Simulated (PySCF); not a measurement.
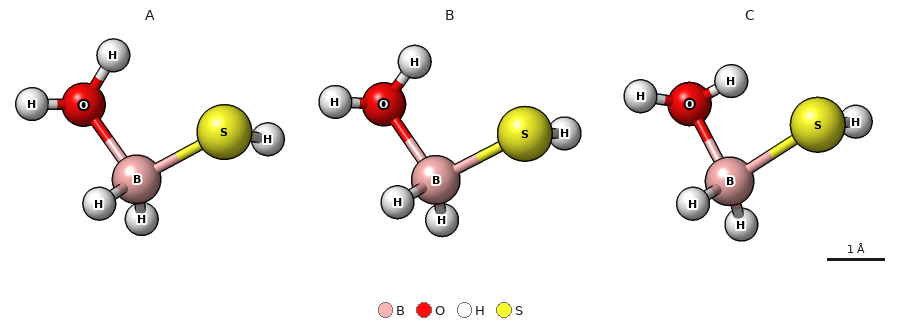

3 geometries from one relaxation of BH5SO (started from a transition state, displaced along its imaginary mode), in shuffled order. The picture is a ball-and-stick view, seen face on.

The calculation used RKS PBE0-D4/def2-TZVP, density fitting (PySCF 2.14.0). 

### Put them in the order of the run, from the start to the converged end.

C, A, B. They are steps 0, 3, 11, at +10.9 kcal/mol, +4.30 kcal/mol relative to the last. After 11 geometry steps the energy has fallen by 10.9 kcal/mol. The largest move after the best rigid fit is that of an H atom, 0.46 Å. Largest moves by element: H 0.46 Å, S 0.20 Å, B 0.12 Å, O 0.10 Å. Among the contacts that change: H–S 1.869 → 2.483 Å, B–O 1.628 → 1.716 Å, B–S 1.942 → 1.869 Å, H–O 0.931 → 0.973 Å. Among the angles between lasting bonds that change: B–O–H 82.4° → 100.8°, O–B–S 91.6° → 103.0°, H–O–H 115.7° → 107.9°.

The PBE0-D4/def2-TZVP run behind this (8 atoms in its input) took 67 s on 4 threads of Arm Neoverse V1. The host was shared with other jobs.
